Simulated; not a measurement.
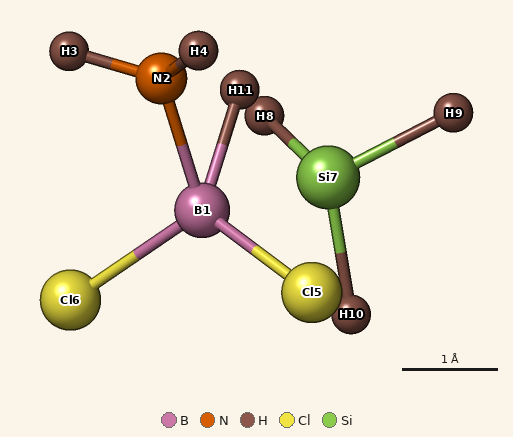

**Figure 1.** The structure as given in the input (ball-and-stick view, seen at a tilt; atoms are numbered from 1 in the order of the input). Bond lengths as drawn: B–Cl 1.82 to 1.83 Å, B–H 1.44 Å, B–N 1.55 Å, H–N 1.02 Å and H–Si 1.49 to 1.50 Å.

**Molecular dynamics of BSiNH6Cl2 (part 1 of 3)**

- system: BSiNH6Cl2
- method: RKS PBE/6-31G*

It belongs to a series of runs on one base structure; here: dynamics from the highest image of the converged band. Figures and captions count atoms from 1; the log counts them from 0 in places.

Input:
```yaml
crystal:
  periodic: [false, false, false]
  atoms:
    - { symbol: B, position_ang: [0.073698, 0.329834, 0.446275] }
    - { symbol: "N", position_ang: [-0.115535, -0.450739, 1.775611] }
    - { symbol: H, position_ang: [-0.836476, -1.174486, 1.799016] }
    - { symbol: H, position_ang: [0.724163, -0.678412, 2.311744] }
    - { symbol: Cl, position_ang: [1.82725, 0.687712, 0.090785] }
    - { symbol: Cl, position_ang: [-0.97689, -0.29904, -0.907705] }
    - { symbol: Si, position_ang: [-0.775238, 2.450329, 0.737728] }
    - { symbol: H, position_ang: [-2.25543, 2.537505, 0.9856] }
    - { symbol: H, position_ang: [-0.062649, 3.320132, 1.735181] }
    - { symbol: H, position_ang: [-0.477444, 2.940091, -0.642556] }
    - { symbol: H, position_ang: [-0.519249, 0.873574, 1.645222] }
basis:
  gaussian: { orbitals: "6-31G*" }
hamiltonian:
  xc: pbe
md:
  timestep: 0.5
  n_steps: 200
  ensemble: nve
  temperature: 300.0
  initial_velocities: maxwell_boltzmann
  seed: 6771
```

Run on 2 threads of Intel Xeon (Granite Rapids), 32 GiB of memory available, shared host.

Launch command:
```bash
dft run input.yaml --threads 2 --pin off --max-ram 3072MiB --backend cpu --events-out ev --progress --plain --runs-dir out
```

Log:
```
Engine: dft, x86_64-unknown-linux-gnu
Functional definition: PBE
  parameter kappa = 0.804
  parameter beta = 0.06672455060314922
  exchange = pbe_x(kappa = kappa, mu = beta*pi^2/3)
  correlation = pbe_c(beta = beta)
1253 factors; their error is unknown
mean field evaluation 1: about -35163.4503 eV, gradient 5.2e1 eV
mean field evaluation 2: about -35143.9966 eV, gradient 9.9e1 eV
mean field evaluation 4: about -35168.9498 eV, gradient 4.8e0 eV
mean field evaluation 8: about -35168.9512 eV, gradient 2.1e-1 eV
mean field evaluation 16: about -35168.9513 eV, gradient 4.3e-5 eV
mean field -35168.95132355 eV, -1292.4351227689 hartree, gradient 4.3e-5 eV, S^2 0.000000; 0 other end points of the search recorded, 0 dependent functions left out
the calculation of the forces begins
reference -35168.95135853 eV, -1292.4351240545 hartree; 33, 33 occupied and 66, 66 virtual orbitals, 1253 factors
md step     0: t =     0.00 fs  T =   300.0 K  F+E_penalty+E_count = -35168.95132355 eV  E_kin = 0.349002 eV  conserved = -35168.60232155 eV  (27 SCF iters)
these checks for a lower state are left out or cut short: starts, cluster_reference, orbital_swaps, neighbouring_geometries, increment
1253 factors; their error is unknown
mean field -35168.94649891 eV, -1292.4349454669 hartree, gradient 1.2e-5 eV, S^2 0.000000; 0 other end points of the search recorded, 0 dependent functions left out
the calculation of the forces begins
reference -35168.94653391 eV, -1292.4349467531 hartree; 33, 33 occupied and 66, 66 virtual orbitals, 1253 factors
md step     1: t =     0.50 fs  T =   295.9 K  F+E_penalty+E_count = -35168.94649891 eV  E_kin = 0.344244 eV  conserved = -35168.60225512 eV  (31 SCF iters)
[... from here on the SCF iterations and repeated set-up lines of each step are left out, up to the last step ...]
md step     2: t =     1.00 fs  T =   284.5 K  F+E_penalty+E_count = -35168.93301467 eV  E_kin = 0.330951 eV  conserved = -35168.60206373 eV  (31 SCF iters)
md step     3: t =     1.50 fs  T =   268.3 K  F+E_penalty+E_count = -35168.91392207 eV  E_kin = 0.312097 eV  conserved = -35168.60182517 eV  (32 SCF iters)
md step     4: t =     2.00 fs  T =   250.5 K  F+E_penalty+E_count = -35168.89304358 eV  E_kin = 0.291433 eV  conserved = -35168.60161014 eV  (31 SCF iters)
md step     5: t =     2.50 fs  T =   234.1 K  F+E_penalty+E_count = -35168.87384328 eV  E_kin = 0.272376 eV  conserved = -35168.60146762 eV  (30 SCF iters)
md step     6: t =     3.00 fs  T =   221.1 K  F+E_penalty+E_count = -35168.85862418 eV  E_kin = 0.257202 eV  conserved = -35168.60142266 eV  (31 SCF iters)
md step     7: t =     3.50 fs  T =   212.0 K  F+E_penalty+E_count = -35168.84811057 eV  E_kin = 0.246633 eV  conserved = -35168.60147806 eV  (30 SCF iters)
md step     8: t =     4.00 fs  T =   206.1 K  F+E_penalty+E_count = -35168.84140970 eV  E_kin = 0.239796 eV  conserved = -35168.60161337 eV  (30 SCF iters)
md step     9: t =     4.50 fs  T =   201.6 K  F+E_penalty+E_count = -35168.83636329 eV  E_kin = 0.234580 eV  conserved = -35168.60178292 eV  (30 SCF iters)
md step    10: t =     5.00 fs  T =   196.3 K  F+E_penalty+E_count = -35168.83030211 eV  E_kin = 0.228383 eV  conserved = -35168.60191887 eV  (30 SCF iters)
md step    11: t =     5.50 fs  T =   188.4 K  F+E_penalty+E_count = -35168.82113259 eV  E_kin = 0.219185 eV  conserved = -35168.60194727 eV  (31 SCF iters)
md step    12: t =     6.00 fs  T =   177.6 K  F+E_penalty+E_count = -35168.80847677 eV  E_kin = 0.206654 eV  conserved = -35168.60182252 eV  (31 SCF iters)
md step    13: t =     6.50 fs  T =   165.7 K  F+E_penalty+E_count = -35168.79432843 eV  E_kin = 0.192760 eV  conserved = -35168.60156824 eV  (31 SCF iters)
md step    14: t =     7.00 fs  T =   155.9 K  F+E_penalty+E_count = -35168.78263739 eV  E_kin = 0.181348 eV  conserved = -35168.60128903 eV  (31 SCF iters)
md step    15: t =     7.50 fs  T =   151.8 K  F+E_penalty+E_count = -35168.77770004 eV  E_kin = 0.176581 eV  conserved = -35168.60111925 eV  (31 SCF iters)
md step    16: t =     8.00 fs  T =   155.6 K  F+E_penalty+E_count = -35168.78213619 eV  E_kin = 0.181004 eV  conserved = -35168.60113229 eV  (30 SCF iters)
md step    17: t =     8.50 fs  T =   167.2 K  F+E_penalty+E_count = -35168.79579317 eV  E_kin = 0.194509 eV  conserved = -35168.60128454 eV  (27 SCF iters)
md step    18: t =     9.00 fs  T =   184.8 K  F+E_penalty+E_count = -35168.81638537 eV  E_kin = 0.214935 eV  conserved = -35168.60145002 eV  (30 SCF iters)
md step    19: t =     9.50 fs  T =   206.2 K  F+E_penalty+E_count = -35168.84137277 eV  E_kin = 0.239861 eV  conserved = -35168.60151170 eV  (30 SCF iters)
md step    20: t =    10.00 fs  T =   230.7 K  F+E_penalty+E_count = -35168.86976064 eV  E_kin = 0.268333 eV  conserved = -35168.60142737 eV  (30 SCF iters)
md step    21: t =    10.50 fs  T =   259.2 K  F+E_penalty+E_count = -35168.90281934 eV  E_kin = 0.301586 eV  conserved = -35168.60123377 eV  (30 SCF iters)
md step    22: t =    11.00 fs  T =   294.5 K  F+E_penalty+E_count = -35168.94359913 eV  E_kin = 0.342585 eV  conserved = -35168.60101444 eV  (29 SCF iters)
md step    23: t =    11.50 fs  T =   339.4 K  F+E_penalty+E_count = -35168.99569728 eV  E_kin = 0.394832 eV  conserved = -35168.60086484 eV  (30 SCF iters)
md step    24: t =    12.00 fs  T =   396.2 K  F+E_penalty+E_count = -35169.06181518 eV  E_kin = 0.460948 eV  conserved = -35168.60086732 eV  (29 SCF iters)
md step    25: t =    12.50 fs  T =   465.4 K  F+E_penalty+E_count = -35169.14250717 eV  E_kin = 0.541438 eV  conserved = -35168.60106955 eV  (29 SCF iters)
md step    26: t =    13.00 fs  T =   545.0 K  F+E_penalty+E_count = -35169.23547259 eV  E_kin = 0.634019 eV  conserved = -35168.60145343 eV  (27 SCF iters)
md step    27: t =    13.50 fs  T =   630.9 K  F+E_penalty+E_count = -35169.33583771 eV  E_kin = 0.733936 eV  conserved = -35168.60190219 eV  (28 SCF iters)
md step    28: t =    14.00 fs  T =   718.3 K  F+E_penalty+E_count = -35169.43782599 eV  E_kin = 0.835608 eV  conserved = -35168.60221839 eV  (29 SCF iters)
md step    29: t =    14.50 fs  T =   803.9 K  F+E_penalty+E_count = -35169.53747257 eV  E_kin = 0.935218 eV  conserved = -35168.60225434 eV  (28 SCF iters)
md step    30: t =    15.00 fs  T =   887.5 K  F+E_penalty+E_count = -35169.63453993 eV  E_kin = 1.032435 eV  conserved = -35168.60210500 eV  (28 SCF iters)
md step    31: t =    15.50 fs  T =   970.5 K  F+E_penalty+E_count = -35169.73112747 eV  E_kin = 1.128997 eV  conserved = -35168.60213033 eV  (29 SCF iters)
md step    32: t =    16.00 fs  T =  1052.4 K  F+E_penalty+E_count = -35169.82695084 eV  E_kin = 1.224322 eV  conserved = -35168.60262864 eV  (30 SCF iters)
md step    33: t =    16.50 fs  T =  1127.9 K  F+E_penalty+E_count = -35169.91564323 eV  E_kin = 1.312166 eV  conserved = -35168.60347719 eV  (28 SCF iters)
md step    34: t =    17.00 fs  T =  1188.2 K  F+E_penalty+E_count = -35169.98649265 eV  E_kin = 1.382237 eV  conserved = -35168.60425577 eV  (29 SCF iters)
md step    35: t =    17.50 fs  T =  1225.2 K  F+E_penalty+E_count = -35170.02999821 eV  E_kin = 1.425349 eV  conserved = -35168.60464896 eV  (29 SCF iters)
md step    36: t =    18.00 fs  T =  1235.7 K  F+E_penalty+E_count = -35170.04210750 eV  E_kin = 1.437508 eV  conserved = -35168.60459961 eV  (28 SCF iters)
md step    37: t =    18.50 fs  T =  1221.2 K  F+E_penalty+E_count = -35170.02491606 eV  E_kin = 1.420686 eV  conserved = -35168.60423053 eV  (29 SCF iters)
md step    38: t =    19.00 fs  T =  1187.4 K  F+E_penalty+E_count = -35169.98500844 eV  E_kin = 1.381327 eV  conserved = -35168.60368133 eV  (29 SCF iters)
md step    39: t =    19.50 fs  T =  1141.9 K  F+E_penalty+E_count = -35169.93147812 eV  E_kin = 1.328416 eV  conserved = -35168.60306208 eV  (29 SCF iters)
md step    40: t =    20.00 fs  T =  1093.3 K  F+E_penalty+E_count = -35169.87433493 eV  E_kin = 1.271874 eV  conserved = -35168.60246096 eV  (31 SCF iters)
md step    41: t =    20.50 fs  T =  1049.8 K  F+E_penalty+E_count = -35169.82320633 eV  E_kin = 1.221257 eV  conserved = -35168.60194940 eV  (31 SCF iters)
md step    42: t =    21.00 fs  T =  1018.3 K  F+E_penalty+E_count = -35169.78624918 eV  E_kin = 1.184666 eV  conserved = -35168.60158335 eV  (30 SCF iters)
md step    43: t =    21.50 fs  T =  1003.9 K  F+E_penalty+E_count = -35169.76925132 eV  E_kin = 1.167842 eV  conserved = -35168.60140896 eV  (31 SCF iters)
md step    44: t =    22.00 fs  T =  1008.7 K  F+E_penalty+E_count = -35169.77488170 eV  E_kin = 1.173413 eV  conserved = -35168.60146823 eV  (31 SCF iters)
md step    45: t =    22.50 fs  T =  1031.7 K  F+E_penalty+E_count = -35169.80204615 eV  E_kin = 1.200250 eV  conserved = -35168.60179635 eV  (31 SCF iters)
md step    46: t =    23.00 fs  T =  1068.5 K  F+E_penalty+E_count = -35169.84539929 eV  E_kin = 1.242990 eV  conserved = -35168.60240909 eV  (30 SCF iters)
md step    47: t =    23.50 fs  T =  1110.6 K  F+E_penalty+E_count = -35169.89524468 eV  E_kin = 1.291974 eV  conserved = -35168.60327027 eV  (30 SCF iters)
md step    48: t =    24.00 fs  T =  1146.8 K  F+E_penalty+E_count = -35169.93835952 eV  E_kin = 1.334129 eV  conserved = -35168.60423094 eV  (31 SCF iters)
md step    49: t =    24.50 fs  T =  1165.3 K  F+E_penalty+E_count = -35169.96063290 eV  E_kin = 1.355671 eV  conserved = -35168.60496235 eV  (30 SCF iters)
md step    50: t =    25.00 fs  T =  1158.2 K  F+E_penalty+E_count = -35169.95233301 eV  E_kin = 1.347349 eV  conserved = -35168.60498381 eV  (30 SCF iters)
md step    51: t =    25.50 fs  T =  1127.2 K  F+E_penalty+E_count = -35169.91523201 eV  E_kin = 1.311287 eV  conserved = -35168.60394488 eV  (30 SCF iters)
md step    52: t =    26.00 fs  T =  1087.2 K  F+E_penalty+E_count = -35169.86700537 eV  E_kin = 1.264825 eV  conserved = -35168.60218052 eV  (31 SCF iters)
md step    53: t =    26.50 fs  T =  1060.9 K  F+E_penalty+E_count = -35169.83515383 eV  E_kin = 1.234236 eV  conserved = -35168.60091751 eV  (31 SCF iters)
md step    54: t =    27.00 fs  T =  1063.6 K  F+E_penalty+E_count = -35169.83863202 eV  E_kin = 1.237294 eV  conserved = -35168.60133784 eV  (30 SCF iters)
md step    55: t =    27.50 fs  T =  1089.8 K  F+E_penalty+E_count = -35169.87102816 eV  E_kin = 1.267779 eV  conserved = -35168.60324898 eV  (28 SCF iters)
md step    56: t =    28.00 fs  T =  1115.9 K  F+E_penalty+E_count = -35169.90337630 eV  E_kin = 1.298130 eV  conserved = -35168.60524680 eV  (31 SCF iters)
md step    57: t =    28.50 fs  T =  1115.9 K  F+E_penalty+E_count = -35169.90433992 eV  E_kin = 1.298181 eV  conserved = -35168.60615852 eV  (30 SCF iters)
md step    58: t =    29.00 fs  T =  1076.4 K  F+E_penalty+E_count = -35169.85800646 eV  E_kin = 1.252193 eV  conserved = -35168.60581326 eV  (30 SCF iters)
md step    59: t =    29.50 fs  T =   999.6 K  F+E_penalty+E_count = -35169.76760967 eV  E_kin = 1.162925 eV  conserved = -35168.60468500 eV  (31 SCF iters)
md step    60: t =    30.00 fs  T =   899.0 K  F+E_penalty+E_count = -35169.64916655 eV  E_kin = 1.045844 eV  conserved = -35168.60332262 eV  (31 SCF iters)
md step    61: t =    30.50 fs  T =   791.8 K  F+E_penalty+E_count = -35169.52321754 eV  E_kin = 0.921130 eV  conserved = -35168.60208754 eV  (31 SCF iters)
md step    62: t =    31.00 fs  T =   694.4 K  F+E_penalty+E_count = -35169.40895087 eV  E_kin = 0.807796 eV  conserved = -35168.60115513 eV  (31 SCF iters)
md step    63: t =    31.50 fs  T =   619.3 K  F+E_penalty+E_count = -35169.32109946 eV  E_kin = 0.720507 eV  conserved = -35168.60059271 eV  (30 SCF iters)
md step    64: t =    32.00 fs  T =   574.3 K  F+E_penalty+E_count = -35169.26857318 eV  E_kin = 0.668140 eV  conserved = -35168.60043312 eV  (31 SCF iters)
md step    65: t =    32.50 fs  T =   561.4 K  F+E_penalty+E_count = -35169.25379630 eV  E_kin = 0.653090 eV  conserved = -35168.60070645 eV  (30 SCF iters)
md step    66: t =    33.00 fs  T =   576.6 K  F+E_penalty+E_count = -35169.27224851 eV  E_kin = 0.670813 eV  conserved = -35168.60143595 eV  (31 SCF iters)
md step    67: t =    33.50 fs  T =   610.1 K  F+E_penalty+E_count = -35169.31231364 eV  E_kin = 0.709730 eV  conserved = -35168.60258396 eV  (30 SCF iters)
md step    68: t =    34.00 fs  T =   646.7 K  F+E_penalty+E_count = -35169.35627259 eV  E_kin = 0.752327 eV  conserved = -35168.60394541 eV  (30 SCF iters)
md step    69: t =    34.50 fs  T =   669.6 K  F+E_penalty+E_count = -35169.38397575 eV  E_kin = 0.778941 eV  conserved = -35168.60503481 eV  (31 SCF iters)
md step    70: t =    35.00 fs  T =   666.6 K  F+E_penalty+E_count = -35169.38059281 eV  E_kin = 0.775456 eV  conserved = -35168.60513660 eV  (31 SCF iters)
md step    71: t =    35.50 fs  T =   638.9 K  F+E_penalty+E_count = -35169.34706815 eV  E_kin = 0.743277 eV  conserved = -35168.60379114 eV  (31 SCF iters)
md step    72: t =    36.00 fs  T =   605.2 K  F+E_penalty+E_count = -35169.30566938 eV  E_kin = 0.704060 eV  conserved = -35168.60160890 eV  (30 SCF iters)
md step    73: t =    36.50 fs  T =   592.5 K  F+E_penalty+E_count = -35169.28962738 eV  E_kin = 0.689330 eV  conserved = -35168.60029707 eV  (30 SCF iters)
md step    74: t =    37.00 fs  T =   616.4 K  F+E_penalty+E_count = -35169.31816002 eV  E_kin = 0.717114 eV  conserved = -35168.60104647 eV  (29 SCF iters)
md step    75: t =    37.50 fs  T =   667.5 K  F+E_penalty+E_count = -35169.37971176 eV  E_kin = 0.776581 eV  conserved = -35168.60313109 eV  (31 SCF iters)
md step    76: t =    38.00 fs  T =   719.7 K  F+E_penalty+E_count = -35169.44210926 eV  E_kin = 0.837240 eV  conserved = -35168.60486923 eV  (31 SCF iters)
md step    77: t =    38.50 fs  T =   749.2 K  F+E_penalty+E_count = -35169.47693527 eV  E_kin = 0.871583 eV  conserved = -35168.60535243 eV  (31 SCF iters)
md step    78: t =    39.00 fs  T =   747.3 K  F+E_penalty+E_count = -35169.47406320 eV  E_kin = 0.869319 eV  conserved = -35168.60474454 eV  (31 SCF iters)
md step    79: t =    39.50 fs  T =   719.4 K  F+E_penalty+E_count = -35169.44055457 eV  E_kin = 0.836940 eV  conserved = -35168.60361415 eV  (31 SCF iters)
md step    80: t =    40.00 fs  T =   679.2 K  F+E_penalty+E_count = -35169.39257132 eV  E_kin = 0.790139 eV  conserved = -35168.60243231 eV  (31 SCF iters)
md step    81: t =    40.50 fs  T =   641.7 K  F+E_penalty+E_count = -35169.34798409 eV  E_kin = 0.746524 eV  conserved = -35168.60145964 eV  (32 SCF iters)
md step    82: t =    41.00 fs  T =   619.9 K  F+E_penalty+E_count = -35169.32193045 eV  E_kin = 0.721121 eV  conserved = -35168.60080954 eV  (32 SCF iters)
md step    83: t =    41.50 fs  T =   622.5 K  F+E_penalty+E_count = -35169.32469014 eV  E_kin = 0.724164 eV  conserved = -35168.60052584 eV  (31 SCF iters)
md step    84: t =    42.00 fs  T =   653.4 K  F+E_penalty+E_count = -35169.36076446 eV  E_kin = 0.760132 eV  conserved = -35168.60063286 eV  (31 SCF iters)
md step    85: t =    42.50 fs  T =   711.1 K  F+E_penalty+E_count = -35169.42843672 eV  E_kin = 0.827293 eV  conserved = -35168.60114363 eV  (31 SCF iters)
md step    86: t =    43.00 fs  T =   788.8 K  F+E_penalty+E_count = -35169.51968145 eV  E_kin = 0.917652 eV  conserved = -35168.60202952 eV  (30 SCF iters)
md step    87: t =    43.50 fs  T =   874.8 K  F+E_penalty+E_count = -35169.62087579 eV  E_kin = 1.017722 eV  conserved = -35168.60315410 eV  (30 SCF iters)
md step    88: t =    44.00 fs  T =   955.1 K  F+E_penalty+E_count = -35169.71527876 eV  E_kin = 1.111083 eV  conserved = -35168.60419591 eV  (31 SCF iters)
```

Timing: the PBE/6-31G* dynamics run behind this (11 atoms in its input) took 3.8 min (wall time) on 2 threads of Intel Xeon 6975P-C (Granite Rapids). The machine was shared, so the time is rough. The program was a development build.
